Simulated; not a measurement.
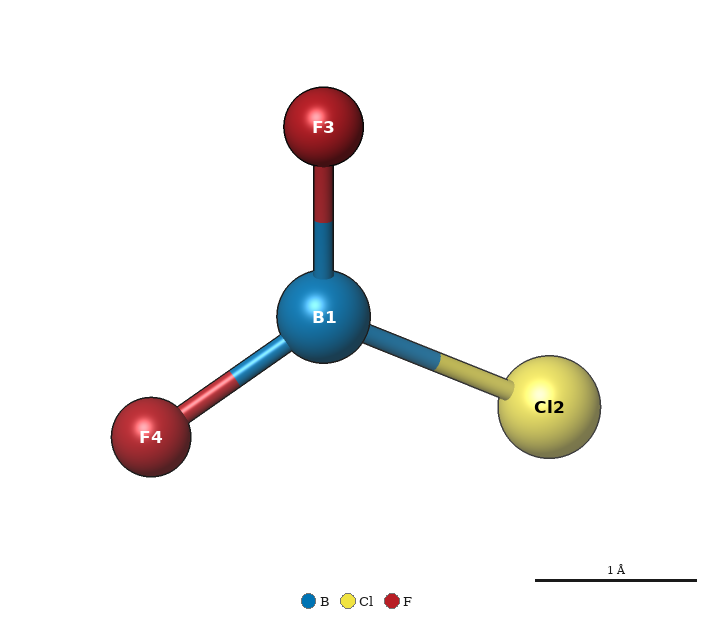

Orthographic view. Depth is shown by fading: the farther an atom, the more it takes the colour of the background. The geometry was computed by an optimisation with PBE0-D4/def2-TZVP.

Write a Z-matrix (Å, degrees) in the order of the atom numbers, with these reference atoms: 2 to 1; 3 to 1, 2; 4 to 1, 3, 2.

```
B  
Cl   1   1.740
F    1   1.310   2   120.5
F    1   1.310   3   119.0   2   180.0
```

Time and hardware: the PBE0-D4/def2-TZVP relaxation behind this (4 atoms in its input) needed 6.5 s of wall time on 4 threads of Arm Neoverse V1. The host was shared, so the time is rough. The program was a development build.
